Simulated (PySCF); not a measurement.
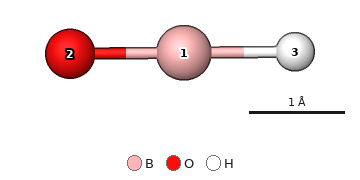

*The input geometry (ball-and-stick view, seen at an oblique angle; atoms are numbered from 1 in the order of the input).*

**Run report: BHO, frequency calculation**

BHO, computed with RKS PBE0-D4/def2-TZVP, density fitting (PySCF 2.14.0).

The geometry comes from this level: PBE0-D4/def2-TZVP.

**Input**
```python
import json, numpy as np
from pyscf import gto, scf, dft, mp, cc
EV, BOHR = 27.211386245988, 0.529177210903
mol = gto.M(atom="""
B -0.621210 0.270560 1.197812
O -0.014442 -0.004971 0.202317
H -1.215270 0.540339 2.172517
""", basis="def2-tzvp", charge=0, spin=0, max_memory=7225, verbose=0)
def mean_field(mol, dm=None):
    mf = dft.RKS(mol, xc="pbe0").density_fit()
    mf.conv_tol = 1e-9; mf.grids.level = 4
    mf.kernel(dm0=dm)
    if not mf.converged: mf = mf.newton().run(mf.mo_coeff, mf.mo_occ)
    assert mf.converged
    return mf
def d4(mol):
    from pyscf.dispersion.dftd4 import DFTD4Dispersion
    real = gto.M(atom=[(mol.atom_pure_symbol(i), mol.atom_coord(i)) for i in range(3)], unit='B', charge=mol.charge, spin=None, basis='def2-svp', verbose=0)
    r = DFTD4Dispersion(real, xc="pbe0", atm=True).get_dispersion(grad=True); return r["energy"], r["gradient"]
def energy_and_gradient(mol, dm=None):
    mf = mean_field(mol, dm); e, g = d4(mol)
    return mf, (mf.e_tot + e) * EV, (mf.nuc_grad_method().kernel()[:3] + g) * EV / BOHR
out = {}
from pyscf.hessian import thermo
mf = mean_field(mol); n = mol.natm; h = mf.Hessian().kernel(); x0 = mol.atom_coords()
for i in range(n):
    for a in range(3):
        g = []
        for s in (1, -1):
            x = x0.copy(); x[i, a] += s * 0.005; g.append(d4(mol.set_geom_(x, unit='B', inplace=False))[1])
        h[i, :, a, :] += (g[0] - g[1]) / 0.01
for i in range(n): h[i, i] -= h[i].sum(0)  # translational sum rule: the analytic Hessian lacks the grid's response
w = thermo.harmonic_analysis(mol, h, imaginary_freq=False)['freq_wavenumber']; r = w[w > 0] * 1.239842e-4; T = [298.15, 498.15, 698.15, 898.15]
print("Vibrations: " + " ".join(f"{a:.2f}" for a in w) + f" cm⁻¹, zero-point energy {r.sum() / 2:.6f} eV")
A = [r.sum() / 2 + 8.617333e-5 * t * np.log(1 - np.exp(-r / 8.617333e-5 / t)).sum() for t in T]
out.update(energy=(mf.e_tot + d4(mol)[0]) * EV, converged=True, hessian=(h.transpose(0, 2, 1, 3).reshape(3 * n, -1) * EV / BOHR**2).round(5).tolist(), temperatures=T, free_energy=A)
out['s2'] = mf.spin_square()[0]; out['nelec'] = mol.nelec
print(f"Total energy {out['energy']:.6f} eV, <S^2> {out['s2']:.4f}")
json.dump(out, open("out.json", "w"), default=float)
```

Command:
```bash
OMP_NUM_THREADS=4 python run.py
```

**What the program printed**
```
Vibrations: 778.79 778.80 1883.22 2891.98 cm⁻¹, zero-point energy 0.392583 eV
Total energy -2738.262738 eV, <S^2> 0.0000
```

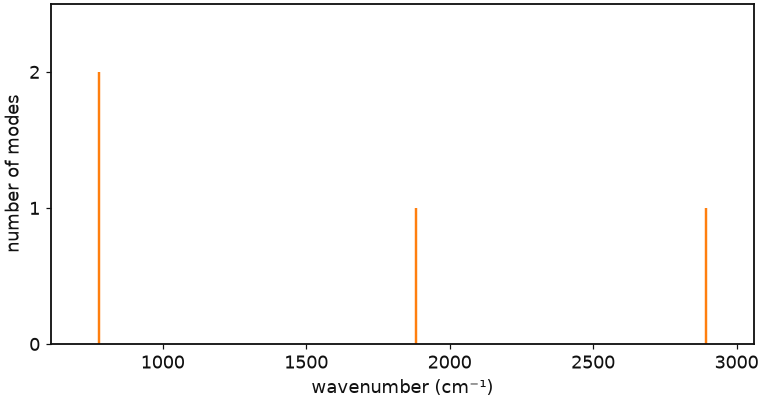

*Harmonic vibrational wavenumbers from the force constants; neighbouring modes closer than 10 cm⁻¹ are counted in one stick.*

4 modes from 779 to 2892 cm⁻¹, none imaginary.

**Results in brief**

```json
{"quantity": "outcome", "value": "converged"}
{"quantity": "total energy", "value": "−2738.2627 eV"}
{"quantity": "hardware", "value": "4 threads of Arm Neoverse V2, 23 GiB of memory available, shared host"}
{"quantity": "wall time", "value": "7.5 s (CPU time 24 s)"}
{"quantity": "peak memory", "value": "0.93 GiB"}
```
